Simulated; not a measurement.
# Geometry relaxation, with input and output: CH$_{14}$O$_{4}$Si$_{4}$ (part 2 of 2)

Continued. System: CH$_{14}$O$_{4}$Si$_{4}$. Method: RKS PBE0-D4/def2-SVP. The input holds or restrains some coordinates.

Geometry of the input (Å):
```
Si -0.3237  0.4153  0.2174
O  -0.2335  0.3911  -1.7403
Si 0.7281  0.5034  -3.0193
O  -0.9575  0.2808  1.7407
Si -1.0447  -0.5704  3.1088
O  0.9951  -0.5085  0.3234
Si 1.6847  -1.9675  0.1919
C  -0.1397  2.3002  0.1549
H  -1.3020  -0.2834  -1.4321
O  -1.7596  -0.5880  -0.4554
H  0.4556  1.8001  -3.6524
H  2.1403  0.4044  -2.6522
H  0.3328  -0.5981  -3.9061
H  -1.4139  -1.9619  2.8251
H  0.2410  -0.5057  3.8043
H  -2.1134  0.1229  3.8319
H  3.0600  -1.7032  0.6111
H  1.5938  -2.4228  -1.1982
H  0.9927  -2.9067  1.0797
H  -0.0626  2.7121  1.1538
H  -0.9853  2.7679  -0.3382
H  0.7473  2.5729  -0.4038
H  -2.6352  -0.2550  -0.2451
```

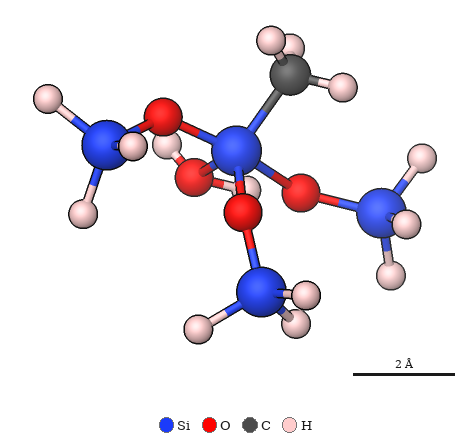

Fig. 1: The geometry at step 10 of the log (ball-and-stick view, seen at a tilt).

## Trajectory as extended XYZ, continued
```
23
Properties=species:S:1:pos:R:3:forces:R:3 step=4 energy=-40929.51668
Si   -0.3977    0.4626    0.1808   -0.3714   0.0817   0.0183
O    -0.3832    0.4312   -1.7788    0.0837  -0.2884   0.0763
Si    0.7365    0.4761   -3.0144   -0.2005   0.0948   0.0969
O    -1.1409    0.3857    1.7192    0.0515  -0.0540  -0.1732
Si   -1.0957   -0.5289    3.0923    0.0019   0.0764  -0.0440
O     0.9542   -0.4520    0.3986    0.0289  -0.2070  -0.1521
Si    1.7159   -1.9030    0.1731   -0.0170  -0.0416   0.0490
C    -0.0903    2.2898    0.1348   -0.1525   0.3252   0.1349
H    -1.4694   -0.2167   -1.4753    0.0720   0.0285   0.0765
O    -1.8168   -0.5769   -0.4725    0.3661   0.1957   0.0236
H     0.6038    1.7578   -3.7749    0.0117  -0.0279  -0.0076
H     2.1230    0.3899   -2.4702    0.0258  -0.0176   0.0426
H     0.4975   -0.6637   -3.9509    0.0162  -0.0115   0.0013
H    -1.4584   -1.9553    2.8134    0.0059  -0.0246  -0.0099
H     0.2525   -0.5046    3.7389    0.0091  -0.0083  -0.0094
H    -2.0977    0.0280    4.0489    0.0000  -0.0160   0.0240
H     3.1503   -1.7444    0.5378    0.0234   0.0112  -0.0005
H     1.6171   -2.3477   -1.2504   -0.0221   0.0167  -0.0258
H     1.0917   -2.9423    1.0465    0.0101  -0.0128  -0.0115
H     0.0957    2.6520    1.1586   -0.0249   0.0083  -0.0991
H    -0.9639    2.8340   -0.2659    0.0398  -0.0791   0.0688
H     0.7625    2.5521   -0.5065    0.0435  -0.0935  -0.0354
H    -2.6865   -0.4237   -0.0835   -0.0011   0.0437  -0.0439
23
Properties=species:S:1:pos:R:3:forces:R:3 step=6 energy=-40929.54938
Si   -0.3964    0.4758    0.2123   -0.1719  -0.2692  -0.1218
O    -0.2928    0.3080   -1.7377   -0.0822  -0.1002   0.1172
Si    0.8163    0.4456   -2.9641   -0.0292   0.0816  -0.0332
O    -1.1280    0.4188    1.7501    0.0454   0.0608  -0.0881
Si   -1.0373   -0.5304    3.0982    0.0076  -0.0392  -0.0306
O     0.9430   -0.4657    0.4537   -0.0905   0.0243   0.0146
Si    1.6676   -1.9241    0.1585    0.0181  -0.0228   0.0060
C    -0.1971    2.3174    0.0849    0.1317   0.0458  -0.0678
H    -1.4205   -0.2683   -1.4413    0.0486   0.0305   0.1382
O    -1.8332   -0.5423   -0.4359    0.4003   0.2383  -0.0608
H     0.7143    1.7962   -3.6075    0.0162  -0.0601   0.0023
H     2.2054    0.2796   -2.4357   -0.0157  -0.0048   0.0065
H     0.5480   -0.6024   -3.9975    0.0193   0.0220   0.0196
H    -1.3805   -1.9555    2.7835    0.0148   0.0041   0.0050
H     0.3263   -0.4982    3.7092    0.0102  -0.0018   0.0110
H    -2.0258   -0.0260    4.0963   -0.0031   0.0120   0.0081
H     3.1139   -1.8033    0.4925    0.0107  -0.0019   0.0047
H     1.5281   -2.3176   -1.2770   -0.0183   0.0116  -0.0139
H     1.0421   -2.9844    1.0051    0.0099   0.0041  -0.0008
H     0.0301    2.7310    1.0771   -0.0339   0.0320  -0.0052
H    -1.1317    2.7772   -0.2731   -0.0198   0.0011   0.0188
H     0.5963    2.5965   -0.6273   -0.0661  -0.0367   0.0631
H    -2.6877   -0.2278   -0.1245   -0.2021  -0.0314   0.0071
23
Properties=species:S:1:pos:R:3:forces:R:3 step=7 energy=-40929.55540
Si   -0.4126    0.4765    0.2158   -0.1852  -0.2013  -0.0929
O    -0.2924    0.2879   -1.7313   -0.0540  -0.0488   0.0893
Si    0.8394    0.4438   -2.9377   -0.0210  -0.0207   0.0002
O    -1.1520    0.4418    1.7508    0.0527  -0.0371  -0.0105
Si   -1.0148   -0.5258    3.0871    0.0169   0.0505  -0.0246
O     0.9186   -0.4702    0.4847   -0.0621  -0.0449  -0.0092
Si    1.6441   -1.9233    0.1515   -0.0134   0.0245  -0.0096
C    -0.2056    2.3169    0.0727    0.0544   0.0782  -0.0499
H    -1.4294   -0.2716   -1.4384    0.0284  -0.0077   0.1227
O    -1.8505   -0.5386   -0.4346    0.3569   0.2647  -0.0722
H     0.7563    1.7909   -3.5882   -0.0112  -0.0256   0.0401
H     2.2149    0.2698   -2.3762   -0.0174   0.0260   0.0005
H     0.6042   -0.5988   -3.9841   -0.0045   0.0116   0.0237
H    -1.3389   -1.9533    2.7639   -0.0009   0.0127   0.0020
H     0.3603   -0.4799    3.6744   -0.0113   0.0012  -0.0125
H    -1.9851   -0.0406    4.1152    0.0033  -0.0185  -0.0268
H     3.0956   -1.8080    0.4669    0.0026   0.0070  -0.0157
H     1.4721   -2.2846   -1.2908    0.0073  -0.0062   0.0302
H     1.0383   -2.9987    0.9933    0.0005   0.0043  -0.0116
H     0.0317    2.7422    1.0588   -0.0119  -0.0087  -0.0335
H    -1.1512    2.7722   -0.2667    0.0289  -0.0126   0.0007
H     0.5738    2.5932   -0.6555   -0.0687  -0.0209   0.0695
H    -2.7163   -0.2420   -0.1317   -0.0904  -0.0277  -0.0096
23
Properties=species:S:1:pos:R:3:forces:R:3 step=9 energy=-40929.57053
Si   -0.4459    0.4371    0.2509   -0.2851  -0.2271  -0.1874
O    -0.2507    0.1477   -1.6777   -0.0253   0.0389   0.1592
Si    0.8444    0.4449   -2.8901   -0.0470  -0.0342  -0.0426
O    -1.2061    0.4662    1.7690   -0.0137   0.1111  -0.0342
Si   -1.0105   -0.4932    3.1009    0.0495  -0.0894   0.0420
O     0.7976   -0.6007    0.6083   -0.0619   0.0757  -0.0701
Si    1.6346   -1.9430    0.1170    0.0189  -0.1171   0.0688
C    -0.1510    2.2644    0.0458    0.0139   0.0013  -0.1544
H    -1.4582   -0.2658   -1.4276   -0.0503   0.0110   0.1203
O    -1.9520   -0.4453   -0.4376    0.5751   0.1617  -0.0777
H     0.5907    1.7735   -3.5332    0.0041  -0.0084   0.0299
H     2.2425    0.4367   -2.3534   -0.0637   0.0134   0.0499
H     0.7236   -0.6148   -3.9352    0.0013  -0.0075  -0.0105
H    -1.2158   -1.9374    2.7640   -0.0081  -0.0205   0.0162
H     0.3443   -0.3427    3.7131    0.0069   0.0179   0.0085
H    -2.0317   -0.0967    4.1136   -0.0346   0.0139   0.0082
H     3.0892   -1.7176    0.3502    0.0101   0.0150  -0.0056
H     1.4050   -2.2329   -1.3290    0.0074  -0.0008  -0.0328
H     1.1819   -3.1215    0.9188    0.0208   0.0385  -0.0289
H    -0.0230    2.7338    1.0277   -0.0086   0.0441   0.0818
H    -1.0258    2.7308   -0.4426    0.0877  -0.0450   0.0394
H     0.7297    2.4821   -0.5805   -0.0782  -0.0434   0.0249
H    -2.8123   -0.1058   -0.1726   -0.1191   0.0507  -0.0050
23
Properties=species:S:1:pos:R:3:forces:R:3 step=10 energy=-40929.57869
Si   -0.4691    0.4253    0.2510   -0.2276  -0.1324  -0.2133
O    -0.2787    0.1624   -1.6818   -0.1006  -0.0206   0.0987
Si    0.8244    0.4365   -2.8889    0.0029   0.0019   0.0323
O    -1.2170    0.4605    1.7736   -0.0018  -0.0181   0.0014
Si   -1.0071   -0.4981    3.1084   -0.0123   0.0011   0.0033
O     0.7505   -0.6448    0.5853   -0.0106  -0.0076  -0.0061
Si    1.6564   -1.9491    0.1112   -0.0019   0.0244   0.0018
C    -0.1289    2.2474    0.0553   -0.0017  -0.0497   0.0051
H    -1.4948   -0.2299   -1.4393   -0.0052  -0.0110   0.1695
O    -1.9950   -0.4099   -0.4526    0.4094   0.1928  -0.0884
H     0.5843    1.7593   -3.5461   -0.0021   0.0028  -0.0071
H     2.2023    0.4394   -2.3068    0.0046   0.0042  -0.0074
H     0.7247   -0.6353   -3.9240    0.0014  -0.0060  -0.0030
H    -1.1711   -1.9502    2.7807    0.0029   0.0025   0.0043
H     0.3357   -0.3012    3.7353    0.0013   0.0018  -0.0056
H    -2.0523   -0.1223    4.1071   -0.0046  -0.0038  -0.0020
H     3.0991   -1.6475    0.3387   -0.0047   0.0098  -0.0006
H     1.4449   -2.2617   -1.3348   -0.0030  -0.0031  -0.0051
H     1.2646   -3.1366    0.9248   -0.0028  -0.0050   0.0008
H    -0.0182    2.7250    1.0385   -0.0055  -0.0067  -0.0143
H    -0.9748    2.7250   -0.4641   -0.0091   0.0202  -0.0032
H     0.7694    2.4338   -0.5511    0.0102  -0.0091  -0.0024
H    -2.8490   -0.0283   -0.2206   -0.0395   0.0116   0.0414
23
Properties=species:S:1:pos:R:3:forces:R:3 step=12 energy=-40929.58136
Si   -0.4859    0.4079    0.2564   -0.3321  -0.1873  -0.2261
O    -0.2991    0.1476   -1.6771   -0.0824  -0.0318   0.0892
Si    0.8069    0.4300   -2.8789    0.0145   0.0097  -0.0155
O    -1.2386    0.4550    1.7766    0.0078  -0.0020  -0.0189
Si   -1.0355   -0.4941    3.1190   -0.0038  -0.0062   0.0006
O     0.6946   -0.7030    0.5920    0.0502  -0.0324   0.0018
Si    1.6813   -1.9363    0.0867   -0.0247   0.0289   0.0156
C    -0.0865    2.2162    0.0585    0.0238   0.0247  -0.0311
H    -1.5280   -0.2069   -1.4408   -0.0269   0.0115   0.1589
O    -2.0349   -0.3761   -0.4556    0.3977   0.2057  -0.0105
H     0.5466    1.7394   -3.5570   -0.0127  -0.0132   0.0020
H     2.1803    0.4752   -2.2873   -0.0004  -0.0058   0.0065
H     0.7452   -0.6581   -3.9008   -0.0027   0.0058   0.0056
H    -1.1872   -1.9503    2.8047    0.0024   0.0064   0.0013
H     0.3014   -0.2803    3.7540   -0.0047  -0.0031   0.0002
H    -2.0936   -0.1179    4.1039    0.0009   0.0013   0.0041
H     3.1072   -1.5322    0.2722   -0.0357  -0.0105   0.0040
H     1.4519   -2.2597   -1.3544   -0.0006  -0.0026   0.0013
H     1.3926   -3.1517    0.9063    0.0160   0.0406  -0.0166
H    -0.0159    2.7064    1.0390    0.0021   0.0012  -0.0109
H    -0.8796    2.7168   -0.5225    0.0340  -0.0212   0.0273
H     0.8572    2.3576   -0.4933   -0.0537  -0.0093   0.0301
H    -2.8801    0.0145   -0.2014    0.0311  -0.0103  -0.0191
23
Properties=species:S:1:pos:R:3:forces:R:3 step=13 energy=-40929.58195
Si   -0.4865    0.4054    0.2573   -0.2996  -0.1740  -0.2272
O    -0.2975    0.1412   -1.6756   -0.0819  -0.0141   0.0884
Si    0.8064    0.4260   -2.8793   -0.0172   0.0065  -0.0028
O    -1.2405    0.4535    1.7763    0.0031  -0.0076  -0.0166
Si   -1.0412   -0.4957    3.1191   -0.0015  -0.0049   0.0106
O     0.6963   -0.7027    0.5950    0.0251  -0.0338  -0.0038
Si    1.6847   -1.9313    0.0823   -0.0093   0.0226   0.0487
C    -0.0803    2.2127    0.0611    0.0000   0.0205  -0.0494
H    -1.5307   -0.1994   -1.4417   -0.0153  -0.0113   0.1583
O    -2.0383   -0.3708   -0.4572    0.3866   0.2191  -0.0112
H     0.5312    1.7298   -3.5626    0.0057  -0.0076   0.0048
H     2.1791    0.4803   -2.2856   -0.0064  -0.0010  -0.0089
H     0.7471   -0.6650   -3.8984    0.0089   0.0026   0.0087
H    -1.1928   -1.9518    2.8051    0.0007   0.0050  -0.0011
H     0.2941   -0.2832    3.7579   -0.0048  -0.0018  -0.0019
H    -2.1012   -0.1184    4.1019    0.0014   0.0002   0.0010
H     3.1091   -1.5228    0.2663   -0.0251  -0.0028  -0.0136
H     1.4494   -2.2561   -1.3575    0.0015  -0.0027   0.0031
H     1.4094   -3.1456    0.9072    0.0022   0.0261  -0.0242
H    -0.0063    2.7025    1.0414    0.0019  -0.0026  -0.0084
H    -0.8728    2.7163   -0.5183    0.0397  -0.0183   0.0306
H     0.8626    2.3505   -0.4926   -0.0477  -0.0070   0.0290
H    -2.8812    0.0244   -0.2022    0.0320  -0.0129  -0.0143
23
Properties=species:S:1:pos:R:3:forces:R:3 step=15 energy=-40929.58274
Si   -0.4872    0.3983    0.2605   -0.3272  -0.1503  -0.2307
O    -0.2979    0.1280   -1.6715   -0.0612  -0.0065   0.0796
Si    0.8000    0.4186   -2.8796   -0.0028   0.0044   0.0010
O    -1.2462    0.4484    1.7764    0.0074  -0.0065   0.0155
Si   -1.0591   -0.4992    3.1225   -0.0069   0.0077  -0.0032
O     0.6902   -0.7140    0.6046   -0.0013  -0.0281  -0.0123
Si    1.6957   -1.9207    0.0750    0.0113   0.0087   0.0162
C    -0.0628    2.2016    0.0659   -0.0079   0.0021  -0.0088
H    -1.5381   -0.1899   -1.4424   -0.0168  -0.0092   0.1729
O    -2.0494   -0.3525   -0.4584    0.3993   0.1935  -0.0216
H     0.4997    1.7077   -3.5789    0.0010  -0.0037   0.0020
H     2.1715    0.5086   -2.2867   -0.0111  -0.0054  -0.0066
H     0.7659   -0.6862   -3.8848    0.0025   0.0040   0.0091
H    -1.2161   -1.9546    2.8097    0.0022  -0.0012  -0.0013
H     0.2731   -0.2913    3.7689   -0.0031  -0.0018  -0.0012
H    -2.1237   -0.1160    4.0985    0.0056   0.0014  -0.0031
H     3.1143   -1.4778    0.2214   -0.0221  -0.0069  -0.0036
H     1.4371   -2.2602   -1.3576   -0.0013   0.0026   0.0051
H     1.4660   -3.1367    0.9094    0.0035   0.0175  -0.0075
H     0.0182    2.6893    1.0467    0.0009  -0.0060  -0.0026
H    -0.8458    2.7188   -0.5122    0.0054  -0.0119   0.0085
H     0.8816    2.3264   -0.4852    0.0003   0.0043   0.0021
H    -2.8866    0.0532   -0.2022    0.0224  -0.0088  -0.0095
```

## Results in brief

- outcome: converged under the restraints of the input
- total energy: −40929.5828 eV
- mean-field energy: −40928.9374 eV
- dispersion energy: −0.6454 eV
- SCF solution under orbital rotations: stable
- largest force (length of the vector) at the end, held atoms and coordinates included: 0.444 eV/Å
- dipole moment: 2.56 D
- wall time: 48 s (CPU time 72 s)
- peak memory: 1.1 GiB

Hardware: one NVIDIA H100 GPU, with 4 threads of AMD EPYC 7R13. The host and GPU were shared with other jobs. The program was a development build.
